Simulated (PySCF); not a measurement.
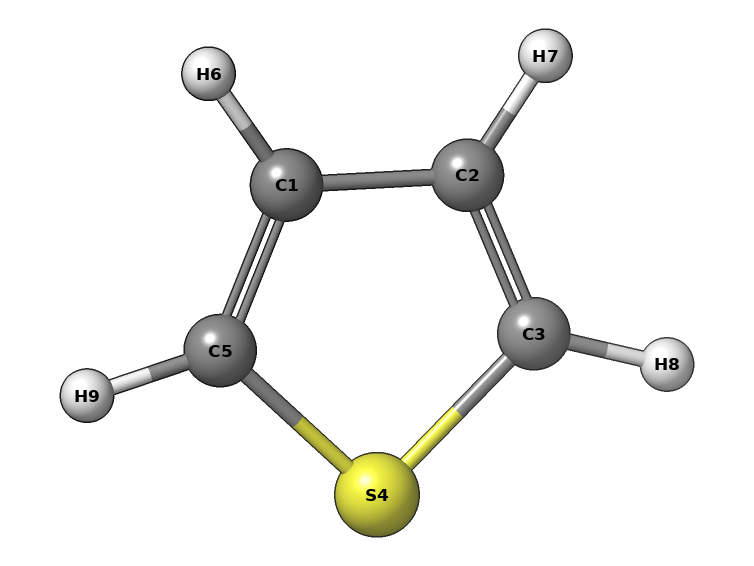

The computed structure is the end point of a PBE0-D3(BJ)/def2-SVP optimisation. No frequency run is at hand to confirm it as a minimum. Properties computed with delta-SCF UKS CAM-B3LYP, pcX-2 on the ionised atom, pcseg-1 elsewhere, spin-free X2C (PySCF 2.14.0).

Give the core-electron binding energies (to vacuum; p and d levels without spin–orbit splitting) of C1 1s, C3 1s, S4 1s, S4 2p.

| atom | level | binding energy (eV) |
| --- | --- | --- |
| C1 | 1s | 290.5 |
| C3 | 1s | 290.7 |
| S4 | 1s | 2476.4 |
| S4 | 2p | 170.2 |

Cost: the PySCF run behind this (9 atoms in its input) needed 16 s of wall time on one thread of Intel Xeon 6975P-C, with a peak memory of 0.58 GiB. The host was shared, so the time is rough.
